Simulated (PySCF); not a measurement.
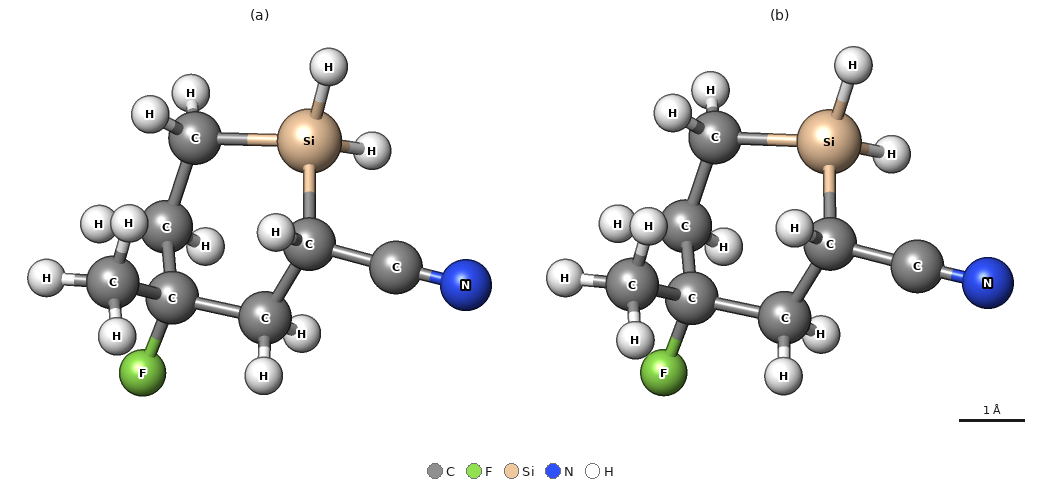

The structure of C7H12FNSi before (left) and after (right) a relaxation, at one scale.

A ball-and-stick model, seen from a free direction.

The start comes from GFN2-xTB.

The calculation used PBE0-D3(BJ)/def2-SVP geometry optimisation, gas phase (PySCF 2.14.0, density-fitted response routines). 

Q: Summarise the run.

A: The energy falls by 2.07 kcal/mol in 7 geometry steps. The largest force component goes from 1.4 to 0.011 eV/Å. The N atom moves most after the best rigid fit: 0.10 Å. Largest moves by element: N 0.10 Å, H 0.10 Å, C 0.06 Å, F 0.03 Å, Si 0.03 Å. Near-neighbour distances that change, for instance: H–Si 1.464 → 1.491 Å, C–C 1.431 → 1.450 Å, C–Si 1.901 → 1.883 Å, C–N 1.145 → 1.159 Å. Bond angles that change, for instance: Si–C–H 110.1° → 106.7°, C–C–C 110.0° → 112.3°, Si–C–H 110.9° → 108.9°. The run took of the order of 2.8 core-minutes on a shared host.
